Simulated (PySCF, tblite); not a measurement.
# C₅H₇FO₄S₂, a cluster of ions as drawn: infrared bands, NMR shifts and interaction energy

Wanted: the infrared bands, NMR shifts and interaction energy for `FCc1co[cH+]s1` with `CS(=O)(=O)[O-]`.

Programs: tblite 0.8.0 and PySCF 2.14.0. All values are calculated, for the isolated system unless a continuum is named. Atoms count from 0, parts from 1.

## 1. The system as given

19 atoms, charge 0, multiplicity 1; geometry: rigid parts in contact. Parts: 1 = atoms 0–10, `FCc1co[cH+]s1`, charge 1; 2 = atoms 11–18, `CS(=O)(=O)[O-]`, charge -1.

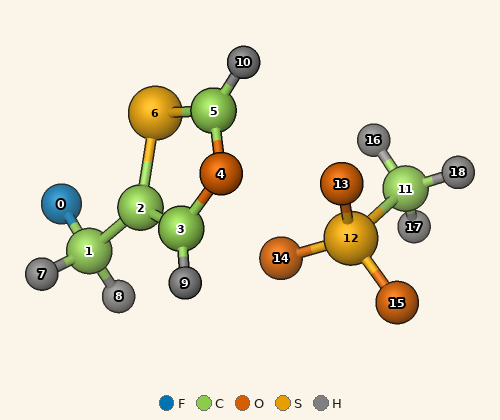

The starting geometry (fluorine blue, carbon green, oxygen orange, sulfur amber, hydrogen grey), atoms numbered.

## 2. Bringing the parts together with GFN2-xTB

What the job is given:

```
{"job": {"kind": "dock", "xc": "GFN2-xTB", "basis": "xTB"}, "charge": 0, "multiplicity": 1, "parts": [{"atoms": "0-10", "charge": 1, "multiplicity": 1}, {"atoms": "11-18", "charge": -1, "multiplicity": 1}]}
F     -2.102265    -0.641560    -1.301364
C     -1.760328    -0.026493    -0.136472
C     -0.273563    -0.012357    -0.035568
C      0.550131     0.489587     0.924285
O      1.844034     0.314333     0.667772
C      2.069018    -0.299979    -0.445859
S      0.683063    -0.727691    -1.298503
H     -2.175968     0.989581    -0.157766
H     -2.217726    -0.590006     0.687507
H      0.295358     0.995227     1.841012
H      3.088245    -0.490642    -0.745044
C      1.936244    -3.901910     2.059119
S      1.580141    -2.149377     2.508370
O      2.662351    -1.385022     1.887814
O      0.260789    -1.883642     1.934519
O      1.604739    -2.132961     3.971161
H      1.929648    -3.972716     0.980071
H      1.160906    -4.515845     2.496355
H      2.908039    -4.151730     2.462074
```

With the program's defaults for keys left out, this is: GFN2-xTB search for minima from random contacts, gas phase.

The run is started by

```
> OMP_NUM_THREADS=1 python cluster_run.py task.json out
```

This one command runs all jobs of the session in turn.

Standard output:

```text
step      E/eV     max force
  0   -1134.00504    2.376
  1   -1134.05301    1.132
  2   -1134.07413    0.507
  3   -1134.08898    0.325
  4   -1134.09849    0.330
  5   -1134.10695    0.407
  6   -1134.11753    0.391
  7   -1134.12900    0.479
  8   -1134.14250    0.514
  9   -1134.15668    0.368
 10   -1134.17157    0.357
 11   -1134.18815    0.351
 12   -1134.20748    0.431
 13   -1134.24017    0.538
 14   -1134.28715    0.665
 15   -1134.33522    0.754
 16   -1134.39113    0.732
 17   -1134.46872    0.897
 18   -1134.55490    1.589
 19   -1134.66437    1.926
 20   -1134.93890    1.964
 21   -1135.27476    2.217
 22   -1135.65980    1.444
 23   -1135.65751    1.640
 24   -1135.83298    0.857
 25   -1135.91795    0.830
 26   -1135.99225    0.526
 27   -1136.05312    0.443
 28   -1136.07938    0.421
 29   -1136.11187    0.410
 30   -1136.13038    0.344
 31   -1136.14364    0.304
 32   -1136.15452    0.252
 33   -1136.16435    0.282
 34   -1136.17291    0.251
 35   -1136.18081    0.226
 36   -1136.18675    0.174
 37   -1136.19034    0.124
 38   -1136.19286    0.125
 39   -1136.19563    0.123
 40   -1136.19837    0.122
 41   -1136.20028    0.102
 42   -1136.20148    0.067
 43   -1136.20253    0.082
 44   -1136.20364    0.082
 45   -1136.20461    0.076
 46   -1136.20538    0.062
 47   -1136.20613    0.078
 48   -1136.20710    0.085
 49   -1136.20837    0.095
 50   -1136.20990    0.101
 51   -1136.21166    0.095
 52   -1136.21387    0.130
 53   -1136.21672    0.146
 54   -1136.21983    0.134
 55   -1136.22257    0.124
 56   -1136.22500    0.120
 57   -1136.22787    0.140
 58   -1136.23190    0.155
 59   -1136.23697    0.217
 60   -1136.24193    0.186
 61   -1136.24023    0.474
 62   -1136.24767    0.160
 63   -1136.25028    0.121
 64   -1136.25620    0.187
 65   -1136.25997    0.221
 66   -1136.26505    0.169
 67   -1136.26925    0.288
 68   -1136.27431    0.147
 69   -1136.27700    0.150
 70   -1136.27972    0.117
 71   -1136.28138    0.096
 72   -1136.28218    0.078
 73   -1136.28342    0.072
 74   -1136.28588    0.126
 75   -1136.28673    0.073
 76   -1136.28777    0.109
 77   -1136.28886    0.103
 78   -1136.29014    0.071
 79   -1136.29108    0.073
 80   -1136.29215    0.056
 81   -1136.29265    0.081
 82   -1136.29311    0.050
 83   -1136.29346    0.041
 84   -1136.29433    0.052
 85   -1136.29475    0.053
 86   -1136.29550    0.036
 87   -1136.29586    0.034
 88   -1136.29603    0.053
 89   -1136.29619    0.032
 90   -1136.29635    0.027
 91   -1136.29665    0.035
 92   -1136.29692    0.046
 93   -1136.29725    0.048
 94   -1136.29759    0.042
 95   -1136.29794    0.052
 96   -1136.29829    0.051
 97   -1136.29861    0.063
 98   -1136.29899    0.048
 99   -1136.29935    0.045
100   -1136.29973    0.037
101   -1136.29995    0.037
102   -1136.30010    0.033
103   -1136.30019    0.027
104   -1136.30030    0.025
105   -1136.30049    0.040
106   -1136.30074    0.034
107   -1136.30102    0.044
108   -1136.30118    0.070
109   -1136.30152    0.059
110   -1136.30186    0.041
111   -1136.30222    0.031
112   -1136.30257    0.049
113   -1136.30285    0.048
114   -1136.30324    0.034
115   -1136.30362    0.037
116   -1136.30382    0.070
117   -1136.30304    0.177
118   -1136.30433    0.033
119   -1136.30455    0.030
120   -1136.30449    0.162
121   -1136.30520    0.020
122   -1136.30541    0.021
123   -1136.30540    0.155
124   -1136.30597    0.021
125   -1136.30617    0.023
126   -1136.30650    0.098
127   -1136.30675    0.027
128   -1136.30693    0.026
129   -1136.30736    0.032
130   -1136.30756    0.027
131   -1136.30775    0.024
132   -1136.30790    0.027
133   -1136.30806    0.025
134   -1136.30822    0.044
135   -1136.30843    0.032
136   -1136.30875    0.042
137   -1136.30900    0.049
138   -1136.30939    0.064
139   -1136.30975    0.040
140   -1136.30971    0.120
141   -1136.31022    0.030
142   -1136.31042    0.028
143   -1136.31115    0.054
144   -1136.31146    0.057
145   -1136.31231    0.062
146   -1136.31304    0.062
147   -1136.31388    0.077
148   -1136.31433    0.084
149   -1136.31509    0.179
150   -1136.31656    0.072
151   -1136.31785    0.078
152   -1136.32029    0.256
153   -1136.32324    0.100
154   -1136.32617    0.097
155   -1136.32579    0.356
156   -1136.33067    0.102
157   -1136.33272    0.076
158   -1136.33171    0.383
159   -1136.33633    0.051
160   -1136.33741    0.062
161   -1136.33854    0.177
162   -1136.33947    0.083
163   -1136.34014    0.061
164   -1136.34152    0.064
165   -1136.34236    0.071
166   -1136.34356    0.078
167   -1136.34531    0.109
168   -1136.34657    0.075
169   -1136.34695    0.072
170   -1136.34749    0.071
171   -1136.34777    0.061
172   -1136.34814    0.050
173   -1136.34866    0.058
174   -1136.34915    0.052
175   -1136.34977    0.094
176   -1136.35048    0.068
177   -1136.35123    0.105
178   -1136.35243    0.087
179   -1136.35352    0.082
180   -1136.35469    0.102
181   -1136.35553    0.077
182   -1136.35686    0.094
183   -1136.35730    0.154
184   -1136.35917    0.091
185   -1136.36010    0.060
186   -1136.36148    0.065
187   -1136.36211    0.071
188   -1136.36290    0.052
189   -1136.36329    0.056
190   -1136.36360    0.048
191   -1136.36384    0.042
192   -1136.36410    0.033
193   -1136.36436    0.037
194   -1136.36461    0.035
195   -1136.36485    0.035
196   -1136.36508    0.029
197   -1136.36531    0.034
198   -1136.36554    0.036
199   -1136.36580    0.035
200   -1136.36609    0.039
201   -1136.36609    0.039
202   -1136.37022    0.184
203   -1136.36918    0.246
204   -1136.37082    0.115
205   -1136.37153    0.126
206   -1136.37204    0.005

distinct minima (kcal/mol above the one taken): 0.00 24.64 29.74 30.12
binding energy -151.693 kcal/mol
```

It took 18 s on 1 thread of Intel Xeon Platinum 8259CL at 2.50GHz, shared host.

Along the way:

```
step  energy from step 0 (eV)  largest force (eV/Å)
   0                   0.0000                2.3762
   8                  -0.1375                0.5139
  16                  -0.3861                0.7316
  24                  -1.8279                0.8567
  32                  -2.1495                0.2521
  40                  -2.1933                0.1220
  48                  -2.2021                0.0855
  56                  -2.2200                0.1199
  64                  -2.2512                0.1873
  72                  -2.2771                0.0777
  80                  -2.2871                0.0553
  88                  -2.2910                0.0537
  96                  -2.2932                0.0504
 104                  -2.2953                0.0258
 112                  -2.2975                0.0488
 120                  -2.2994                0.1619
 128                  -2.3019                0.0257
 136                  -2.3037                0.0417
 144                  -2.3064                0.0566
 152                  -2.3153                0.2557
 160                  -2.3324                0.0617
 168                  -2.3415                0.0752
 176                  -2.3454                0.0680
 184                  -2.3541                0.0911
 192                  -2.3591                0.0336
 200                  -2.3610                0.0387
 206                  -2.3670                0.0051
```

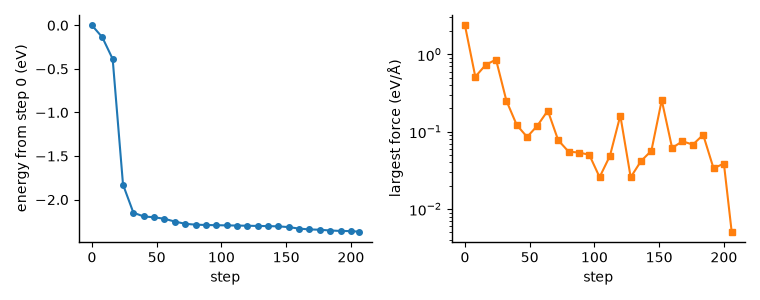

Energy and largest force along the relaxation.

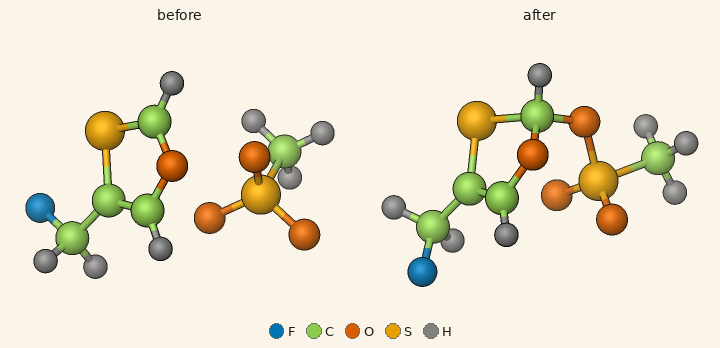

Before and after, at one scale.

Close pairs (by a distance rule), those that changed most:

```
   bond  before (Å)  after (Å)  change (Å)
 C5–O13       2.641      1.399      -1.242
S12–O13       1.463      1.644      +0.180
  C5–S6       1.683      1.834      +0.151
  O4–C5       1.292      1.371      +0.080
C11–S12       1.844      1.789      -0.055
  C3–O4       1.331      1.380      +0.049
S12–O15       1.463      1.423      -0.040
S12–O14       1.463      1.427      -0.036
```

Bonds that formed: C5–O13.

Contacts between the parts in the structure taken on (a selection, picked against the atoms' radii; other short pairs can be missing):

```
   atoms  distance (Å)  kind (by distance and angle)  angle (°)
C5···O13          1.40              bonding distance          –
```

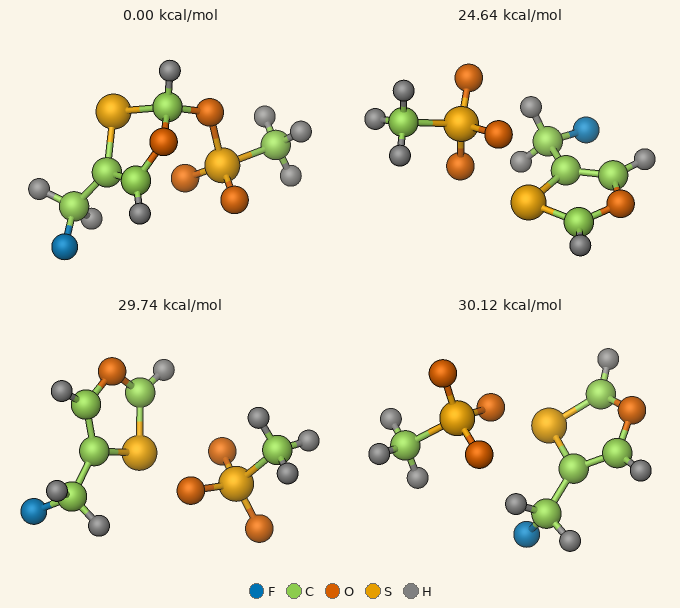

The minima found from 4 starts, with xTB energies counted from the lowest.

## 3. Infrared spectrum: GFN2-xTB

What the job is given:

```
{"job": {"kind": "ir", "xc": "GFN2-xTB", "basis": "xTB"}, "charge": 0, "multiplicity": 1, "parts": [{"atoms": "0-10", "charge": 1, "multiplicity": 1}, {"atoms": "11-18", "charge": -1, "multiplicity": 1}]}
F     -2.199838     1.035731     0.476956
C     -1.679578    -0.052499    -0.171462
C     -0.196547    -0.064924    -0.076354
C      0.598633     0.581404     0.768421
O      1.951884     0.344337     0.641263
C      2.181130    -0.826654    -0.034499
S      0.747651    -1.119925    -1.140012
H     -2.090388    -0.950047     0.307712
H     -2.005062     0.000291    -1.216521
H      0.329935     1.295390     1.523470
H      3.104798    -0.755812    -0.618100
C      2.010077    -3.724315     2.581377
S      1.235996    -2.223983     1.989480
O      2.353871    -1.917403     0.824338
O     -0.025343    -2.513293     1.387461
O      1.273663    -1.208924     2.986325
H      2.034580    -4.423040     1.757417
H      1.412246    -4.105115     3.399230
H      3.005099    -3.464410     2.913082
```

Level: GFN2-xTB harmonic vibrations, gas phase.

Standard output:

```text
mode    cm-1     km/mol
  1      33.6      2.91
  2      50.5      4.28
  3      86.8     10.19
  4      99.6      2.38
  5     103.6      0.22
  6     144.5      4.76
  7     161.4      3.57
  8     210.0      2.66
  9     245.4      0.65
 10     266.9      2.06
 11     301.3      7.85
 12     353.6      2.28
 13     396.3     60.49
 14     427.2     43.38
 15     457.6     36.05
 16     476.1     61.76
 17     494.4     36.19
 18     607.5    177.79
 19     632.9     10.22
 20     642.7     37.13
 21     727.7    181.37
 22     743.9      7.43
 23     752.5     14.22
 24     808.9     40.16
 25     841.5    154.17
 26     854.1     14.39
 27     944.4    394.74
 28     963.1     14.88
 29    1002.0     70.35
 30    1036.1     34.63
 31    1064.8     65.84
 32    1128.6      6.06
 33    1138.4     73.67
 34    1151.4    234.86
 35    1185.2      7.68
 36    1206.0     75.81
 37    1264.1     78.00
 38    1271.2     12.61
 39    1293.9    468.63
 40    1310.6     13.50
 41    1410.1     11.75
 42    1410.7     14.08
 43    1416.0      2.95
 44    1689.3     34.96
 45    2919.1      5.25
 46    2939.3     12.59
 47    2948.6      7.32
 48    3069.1      0.88
 49    3090.4      0.50
 50    3101.2      0.07
 51    3152.4      8.33
```

Wall time 3 s (1 thread of Intel Xeon Platinum 8259CL at 2.50GHz, shared host); peak memory 0.18 GiB.

The strongest bands and the atoms that carry them:

```
cm⁻¹  km/mol                                  atoms
 608   177.8            O13 29 %, S12 24 %, C5 17 %
 728   181.4                     C11 39 %, S12 34 %
 842   154.2           H17 38 %, C11 15 %, H18 15 %
 944   394.7                      C5 48 %, O13 42 %
1151   234.9  H9 32 %, O14 15 %, O15 12 %, S12 11 %
1294   468.6           S12 42 %, O15 30 %, O14 23 %
```

Strongest bands of the parts alone (cm⁻¹, km/mol): part 1: 1060 (73), 1317 (91), 3096 (112); part 2: 668 (262), 1155 (604), 1155 (604).

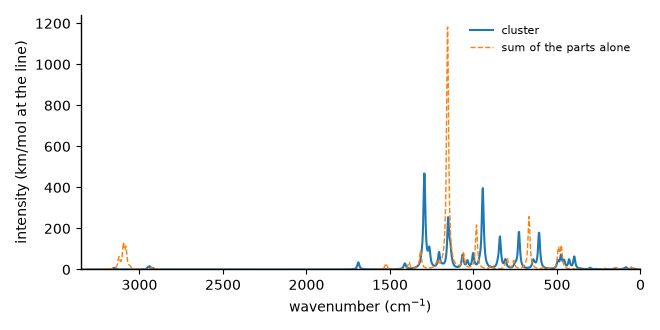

Infrared spectrum, unscaled, lines 14 cm⁻¹ wide, with the parts alone dashed.

On forming the cluster at 298.15 K and 1 atm (harmonic, kcal/mol): zero-point energy +1.93, all enthalpy terms beyond the electronic energy +1.98, −TΔS +12.40.

(Part 1 of 3 ends here.)
